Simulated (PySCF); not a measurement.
# C₂₀H₁₂: NMR shifts, electronic excitations

Aim: compute the NMR shifts, electronic excitations of C₂₀H₁₂ (`c1ccc2cc3c(cc2c1)-c1cccc2cccc-3c12`).

Computed with PySCF 2.14.0 and routines of our own; the level stands in each step. Atoms count from 0.

## 1. The system as given

32 atoms, charge 0, multiplicity 1; geometry from: GFN2-xTB.

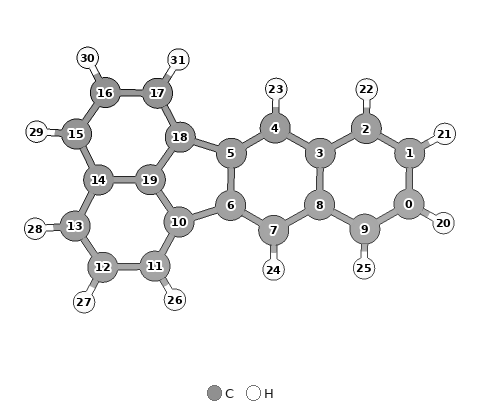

The starting geometry (carbon grey, hydrogen white).

## 2. NMR shifts: GIAO revPBE/pcSseg-1

The job: settings as JSON, then the geometry in Å.

```
{"job": {"kind": "nmr", "basis": "pcSseg-1", "pop": false, "xc": "revPBE", "scf": {"aux": "def2-universal-jkfit"}}, "charge": 0, "multiplicity": 1}
C      4.814247    -1.291563    -0.182946
C      4.988938     0.087290    -0.002842
C      3.901560     0.909200     0.118945
C      2.592773     0.392365     0.067197
C      1.461789     1.233410     0.191295
C      0.211078     0.693449     0.135128
C      0.031719    -0.722167    -0.049943
C      1.109364    -1.548524    -0.172248
C      2.415397    -1.007166    -0.115500
C      3.555041    -1.824926    -0.237578
C     -1.400402    -0.996368    -0.068753
C     -2.180404    -2.116574    -0.206955
C     -3.580490    -1.969528    -0.170844
C     -4.197490    -0.753635    -0.002060
C     -3.425978     0.421812     0.144097
C     -3.880361     1.748059     0.325087
C     -2.978885     2.777307     0.450104
C     -1.585186     2.580675     0.406494
C     -1.108729     1.306071     0.232014
C     -2.040732     0.251501     0.104108
H      5.681002    -1.929371    -0.277937
H      5.988295     0.495666     0.038696
H      4.031422     1.973264     0.259013
H      1.609611     2.294806     0.329918
H      0.987944    -2.613247    -0.311524
H      3.415383    -2.887904    -0.375911
H     -1.749637    -3.097877    -0.342218
H     -4.188859    -2.856908    -0.280799
H     -5.276199    -0.689223     0.019296
H     -4.941928     1.946982     0.365404
H     -3.347000     3.784758     0.588120
H     -0.922415     3.427328     0.509628
```

With the program's defaults for keys left out, this is: GIAO revPBE/pcSseg-1 NMR shielding, non-relativistic, gas phase.

Run with:

```bash
$ OMP_NUM_THREADS=1 python large_run.py task.json out
```

One launch serves the whole session: the jobs run in the order shown.

Log:

```text
final grid: 258440 points
cycle   1  E = -768.9548212758  dE =  3.521e+00  |g| = 6.826e-01  |ddm| = 7.168e+00
cycle   2  E = -768.8935013978  dE =  6.132e-02  |g| = 8.388e-01  |ddm| = 2.554e+00
cycle   3  E = -769.0901505589  dE = -1.966e-01  |g| = 1.353e-01  |ddm| = 1.631e+00
cycle   4  E = -769.0937865847  dE = -3.636e-03  |g| = 6.757e-02  |ddm| = 2.739e-01
cycle   5  E = -769.0949519755  dE = -1.165e-03  |g| = 1.657e-02  |ddm| = 8.353e-02
cycle   6  E = -769.0949819534  dE = -2.998e-05  |g| = 1.249e-02  |ddm| = 3.218e-02
cycle   7  E = -769.0950240302  dE = -4.208e-05  |g| = 4.147e-03  |ddm| = 1.764e-02
cycle   8  E = -769.0950281569  dE = -4.127e-06  |g| = 7.265e-04  |ddm| = 5.140e-03
cycle   9  E = -769.0950288224  dE = -6.656e-07  |g| = 4.790e-04  |ddm| = 1.376e-03
cycle  10  E = -769.0950273097  dE =  1.513e-06  |g| = 8.843e-05  |ddm| = 6.822e-04
converged SCF energy = -769.0950273097

GIAO shielding tensors (ppm)
atom      isotropic    diamagn.    paramagn.     s11        s22        s33       span
  0 C       55.150     251.985    -196.834    -47.708     43.987    169.172    216.879
  1 C       55.159     251.999    -196.840    -47.705     43.986    169.196    216.901
  2 C       51.887     242.472    -190.585    -43.965     45.256    154.368    198.333
  3 C       49.785     254.063    -204.278    -20.715    -13.001    183.072    203.787
  4 C       60.253     249.552    -189.300    -21.447     48.305    153.900    175.346
  5 C       43.498     252.365    -208.867    -35.942     26.730    139.707    175.648
  6 C       43.487     252.407    -208.920    -35.953     26.719    139.696    175.649
  7 C       60.243     249.618    -189.375    -21.470     48.314    153.885    175.355
  8 C       49.774     254.084    -204.310    -20.740    -12.982    183.043    203.783
  9 C       51.871     242.613    -190.741    -43.992     45.244    154.361    198.354
 10 C       44.271     247.432    -203.161    -37.062     20.192    149.682    186.744
 11 C       62.402     245.831    -183.429    -25.951     41.152    172.006    197.957
 12 C       53.219     253.643    -200.423    -49.018     41.228    167.448    216.466
 13 C       54.896     246.207    -191.311    -36.174     40.871    159.991    196.164
 14 C       52.436     248.813    -196.377    -15.286    -15.202    187.795    203.080
 15 C       54.903     246.192    -191.289    -36.161     40.871    160.001    196.162
 16 C       53.231     253.635    -200.404    -49.002     41.231    167.464    216.466
 17 C       62.421     245.793    -183.372    -25.947     41.180    172.030    197.978
 18 C       44.269     247.414    -203.145    -37.076     20.211    149.672    186.748
 19 C       46.064     257.749    -211.685    -18.013     -7.386    163.591    181.605
 20 H       24.080      27.350      -3.270     20.116     24.944     27.180      7.064
 21 H       24.079      27.320      -3.240     20.114     24.945     27.179      7.065
 22 H       23.744      32.030      -8.286     18.959     23.733     28.540      9.580
 23 H       23.356      37.449     -14.093     17.135     23.839     29.096     11.961
 24 H       23.358      37.420     -14.062     17.144     23.836     29.094     11.950
 25 H       23.746      32.045      -8.299     18.966     23.731     28.542      9.576
 26 H       23.526      35.267     -11.741     17.911     24.534     28.133     10.222
 27 H       23.877      27.724      -3.846     19.395     25.079     27.159      7.764
 28 H       23.862      29.766      -5.904     19.329     24.707     27.549      8.221
 29 H       23.863      29.760      -5.898     19.329     24.709     27.551      8.222
 30 H       23.878      27.711      -3.833     19.396     25.079     27.159      7.764
 31 H       23.527      35.261     -11.734     17.910     24.534     28.136     10.226
```

Run time: 69 s. Hardware: 1 thread of Arm Neoverse N1, shared host; peak memory 0.75 GiB.

Shifts follow as δ = σ(reference) − σ, with reference shieldings (ppm) from runs at the same level and on the same kind of geometry: ¹H TMS 31.77, ¹³C TMS 182.7. The references are single molecules in the gas phase. Atoms listed in one row are averaged.

```tsv
atoms	environment	σ (ppm)	δ (ppm)
C5, C6	substituted aromatic carbon	43.5	139.2
C10, C18	substituted aromatic carbon	44.3	138.4
C19	ring-fusion aromatic carbon	46.1	136.6
C3, C8	ring-fusion aromatic carbon	49.8	132.9
C2, C9	aromatic CH	51.9	130.8
C14	ring-fusion aromatic carbon	52.4	130.3
C12, C16	aromatic CH	53.2	129.5
C13, C15	aromatic CH	54.9	127.8
C0, C1	aromatic CH	55.2	127.6
C4, C7	aromatic CH	60.2	122.5
C11, C17	aromatic CH	62.4	120.3
H23, H24	hydrogen on an aromatic CH	23.36	8.41
H26, H31	hydrogen on an aromatic CH	23.53	8.24
H22, H25	hydrogen on an aromatic CH	23.75	8.02
H28, H29	hydrogen on an aromatic CH	23.86	7.90
H27, H30	hydrogen on an aromatic CH	23.88	7.89
H20, H21	hydrogen on an aromatic CH	24.08	7.69
```

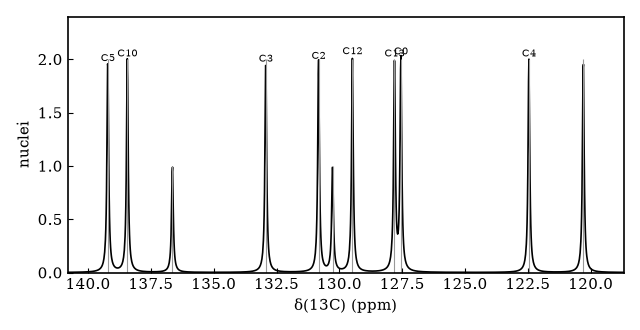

¹³C lines at the computed shifts, without couplings. Lines are broadened to a width of 0.08 ppm (Lorentzian).

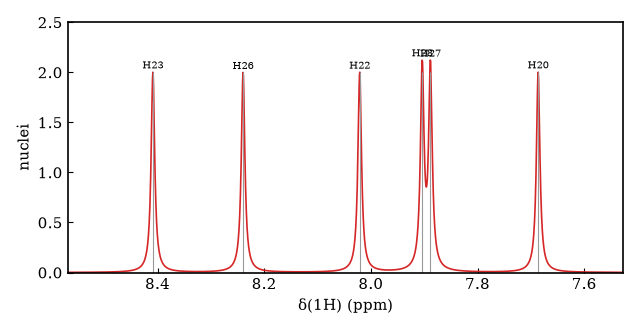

¹H lines at the computed shifts, without couplings. Lines are broadened to a width of 0.01 ppm (Lorentzian).

Ring of atoms C0, C1, C2, C3, C8, C9: NICS(0) -7.3, NICS(1) -10.3, NICS(1)zz -25.2 ppm (means of both faces).

Ring of atoms C3, C4, C5, C6, C7, C8: NICS(0) -5.6, NICS(1) -8.8, NICS(1)zz -19.5 ppm (means of both faces).

Ring of atoms C5, C6, C10, C18, C19: NICS(0) 5.4, NICS(1) -0.6, NICS(1)zz 7.6 ppm (means of both faces).

## 3. Electronic excitations: TDA OPBE/cc-pVDZ

The job, as its differences from that of step 2:

```diff
@@ -1,2 +1,2 @@
-{"job": {"kind": "nmr", "basis": "pcSseg-1", "pop": false, "xc": "revPBE", "scf": {"aux": "def2-universal-jkfit"}}, "charge": 0, "multiplicity": 1}
+{"job": {"kind": "uv", "basis": "cc-pVDZ", "grid": 1, "kgrid": 0, "vcut": 2.5, "nstates": 16, "ntriplets": 0, "tda": true, "delta": [], "pop": false, "xc": "OPBE", "scf": {"aux": "def2-universal-jkfit"}}, "charge": 0, "multiplicity": 1}
 C      4.814247    -1.291563    -0.182946
```

Method: TDA OPBE/cc-pVDZ, vertical, gas phase, core orbitals frozen in the response, virtual orbitals cut by energy.

Log:

```text
final grid: 121607 points
cycle   1  E = -769.0380776129  dE =  3.591e+00  |g| = 6.081e-01  |ddm| = 1.331e+01
cycle   2  E = -768.9953515932  dE =  4.273e-02  |g| = 7.374e-01  |ddm| = 3.587e+00
cycle   3  E = -769.1504440492  dE = -1.551e-01  |g| = 1.425e-01  |ddm| = 1.690e+00
cycle   4  E = -769.1547566467  dE = -4.313e-03  |g| = 6.785e-02  |ddm| = 3.223e-01
cycle   5  E = -769.1558267620  dE = -1.070e-03  |g| = 2.613e-02  |ddm| = 1.280e-01
cycle   6  E = -769.1559802570  dE = -1.535e-04  |g| = 1.202e-02  |ddm| = 5.228e-02
cycle   7  E = -769.1560190478  dE = -3.879e-05  |g| = 4.450e-03  |ddm| = 2.260e-02
cycle   8  E = -769.1560245954  dE = -5.548e-06  |g| = 9.057e-04  |ddm| = 7.901e-03
cycle   9  E = -769.1560253305  dE = -7.352e-07  |g| = 6.477e-04  |ddm| = 2.532e-03
cycle  10  E = -769.1560239716  dE =  1.359e-06  |g| = 1.048e-04  |ddm| = 1.341e-03
cycle  11  E = -769.1560256405  dE = -1.669e-06  |g| = 6.218e-05  |ddm| = 6.788e-04
converged SCF energy = -769.1560256405

Static polarisability (au): isotropic 243.726, principal 69.521 242.459 419.200

Singlet excitations
state   eV       nm        f      main configurations
  1   2.9839    415.5   0.16670   H->L 0.76, H-1->L+1 0.17
  2   3.2672    379.5   0.00344   H-1->L 0.97
  3   3.4786    356.4   0.00394   H->L+1 0.81
  4   3.9429    314.4   0.00161   H-2->L 0.75, H->L+3 0.12
  5   3.9488    314.0   0.00110   H->L+2 0.65, H-3->L 0.30
  6   4.2893    289.1   0.66143   H-1->L+1 0.44, H-3->L+1 0.17, H->L 0.11
  7   4.2946    288.7   0.00059   H-2->L+1 0.60, H-3->L 0.16
  8   4.3753    283.4   0.12807   H-3->L+1 0.72, H->L+3 0.12, H-1->L+1 0.08
  9   4.6274    267.9   0.10979   H-2->L+2 0.22, H-3->L 0.21, H->L+2 0.18
 10   4.7076    263.4   0.03123   H-1->L+2 0.61, H-5->L 0.16, H->L+3 0.12
 11   4.8053    258.0   0.00059   H-4->L 0.58, H->L+4 0.20, H-1->L+3 0.09
 12   4.8319    256.6   0.07443   H-5->L 0.61, H-1->L+2 0.21
 13   4.9767    249.1   0.01704   H->L+4 0.48, H-5->L+1 0.20, H-4->L 0.12
 14   5.1224    242.0   0.66532   H-4->L+1 0.36, H->L+3 0.23, H-5->L 0.12
 15   5.2417    236.5   0.00000   H-6->L 0.99
 16   5.3784    230.5   0.00003   H-7->L 1.00
```

Wall time 70 s (1 thread of Arm Neoverse N1, shared host); peak memory 0.77 GiB.

The orbitals next to the gap, with their largest atomic shares:

```tsv
orbital	eV	atoms
HOMO−4	-7.17	C0 15 %, C1 15 %, C3 7 %
HOMO−3	-6.29	C17 17 %, C11 17 %, C14 17 %
HOMO−2	-6.06	C9 12 %, C2 12 %, C18 9 %
HOMO−1	-5.59	C19 13 %, C5 12 %, C6 12 %
HOMO	-5.04	C7 12 %, C4 12 %, C2 8 %
LUMO	-2.52	C13 12 %, C15 12 %, C11 9 %
LUMO+1	-2.03	C7 14 %, C4 14 %, C9 11 %
LUMO+2	-1.09	C19 17 %, C12 14 %, C16 14 %
LUMO+3	-0.57	C0 14 %, C1 14 %, C3 12 %
```

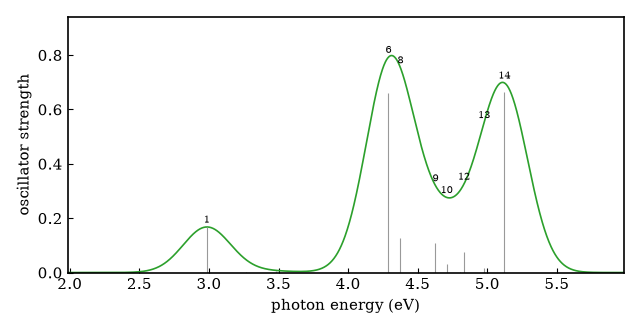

Absorption spectrum from the 16 singlet states computed; above the last one it falls off for lack of states. Lines are broadened to a width of 0.40 eV (Gaussian).

Further results of this job:

```tsv
property	computed
dipole moment (D)	0.29
polarisability (Å³)	36.12
HOMO–LUMO gap (eV)	2.53
−ε(HOMO) (eV)	5.04
```

## 4. Electronic excitations: TDA B97-2/pcseg-0

The job, as its differences from that of step 3:

```diff
@@ -1,2 +1,2 @@
-{"job": {"kind": "uv", "basis": "cc-pVDZ", "grid": 1, "kgrid": 0, "vcut": 2.5, "nstates": 16, "ntriplets": 0, "tda": true, "delta": [], "pop": false, "xc": "OPBE", "scf": {"aux": "def2-universal-jkfit"}}, "charge": 0, "multiplicity": 1}
+{"job": {"kind": "uv", "basis": "pcseg-0", "grid": 1, "kgrid": 1, "vcut": 0.6, "nstates": 10, "ntriplets": 2, "tda": true, "delta": [], "pop": false, "xc": "B97-2", "scf": {"aux": "def2-universal-jkfit"}}, "charge": 0, "multiplicity": 1}
 C      4.814247    -1.291563    -0.182946
```

With the program's defaults for keys left out, this is: TDA B97-2/pcseg-0, vertical, gas phase, core orbitals frozen in the response, virtual orbitals cut by energy.

Log:

```text
final grid: 121607 points
cycle   1  E = -767.1828178297  dE =  4.250e+00  |g| = 3.002e-01  |ddm| = 7.523e+00
cycle   2  E = -767.1986075652  dE = -1.579e-02  |g| = 2.175e-01  |ddm| = 7.560e-01
cycle   3  E = -767.2115467663  dE = -1.294e-02  |g| = 4.205e-02  |ddm| = 3.827e-01
cycle   4  E = -767.2117267290  dE = -1.800e-04  |g| = 3.434e-02  |ddm| = 1.178e-01
cycle   5  E = -767.2120372630  dE = -3.105e-04  |g| = 6.211e-03  |ddm| = 5.386e-02
cycle   6  E = -767.2120493142  dE = -1.205e-05  |g| = 1.631e-03  |ddm| = 1.196e-02
cycle   7  E = -767.2120516347  dE = -2.320e-06  |g| = 6.327e-04  |ddm| = 3.405e-03
cycle   8  E = -767.2120495935  dE =  2.041e-06  |g| = 1.316e-04  |ddm| = 9.965e-04
cycle   9  E = -767.2120497515  dE = -1.580e-07  |g| = 5.167e-05  |ddm| = 2.528e-04
converged SCF energy = -767.2120497515

Static polarisability (au): isotropic 217.166, principal 68.825 216.322 366.352

Singlet excitations
state   eV       nm        f      main configurations
  1   3.5059    353.6   0.25239   H->L 0.79, H-1->L+1 0.16
  2   3.7741    328.5   0.00160   H-1->L 0.94
  3   4.1274    300.4   0.01715   H->L+1 0.80
  4   4.4555    278.3   0.00153   H->L+2 0.45, H-3->L 0.41
  5   4.6252    268.1   0.24355   H-2->L 0.78
  6   4.8309    256.6   0.75642   H-1->L+1 0.51, H->L+3 0.28, H->L 0.09
  7   5.0719    244.5   0.00022   H-2->L+1 0.74, H->L+2 0.12
  8   5.1746    239.6   0.04286   H-3->L+1 0.69, H-1->L+2 0.19
  9   5.4779    226.3   0.23878   H->L+2 0.32, H-3->L 0.21, H-2->L+2 0.19
 10   5.5238    224.5   0.17432   H-1->L+2 0.37, H-3->L+1 0.24, H-5->L 0.16

Triplet excitations (Tamm-Dancoff, eV): 2.5722 2.9202
```

It took 47 s on 1 thread of Arm Neoverse N1, shared host; peak memory 0.68 GiB.

[end of part 1 of 2]
